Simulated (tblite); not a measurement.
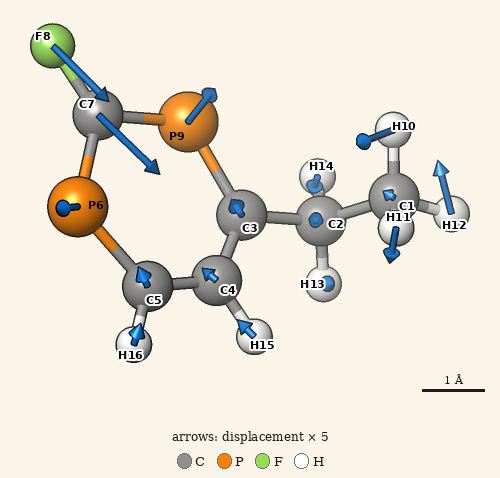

This is a relaxation of C6H7FP2. The starting structure is drawn; blue arrows show the displacements, magnified 5 times. The two geometries are superimposed by the best rigid fit.

The picture is a ball-and-stick view, seen at a tilt.

Method: GFN2-xTB geometry optimisation, gas phase (tblite). 

What happened in the run?

Answer. The energy falls by 29.1 kcal/mol in 44 geometry steps. The largest move after the best rigid fit is that of C7, 0.29 Å. Largest moves by element: C 0.29 Å, F 0.26 Å, H 0.24 Å, P 0.23 Å. Among the contacts that change: P6–P9 2.859 → 3.204 Å, C1–C2 1.478 → 1.529 Å, C3–C4 1.339 → 1.384 Å, C1–H12 1.126 → 1.087 Å. Among the angles between lasting bonds that change: P6–C7–P9 110.7° → 134.5°, C3–P9–C7 118.4° → 101.4°, C5–P6–C7 116.4° → 100.2°.
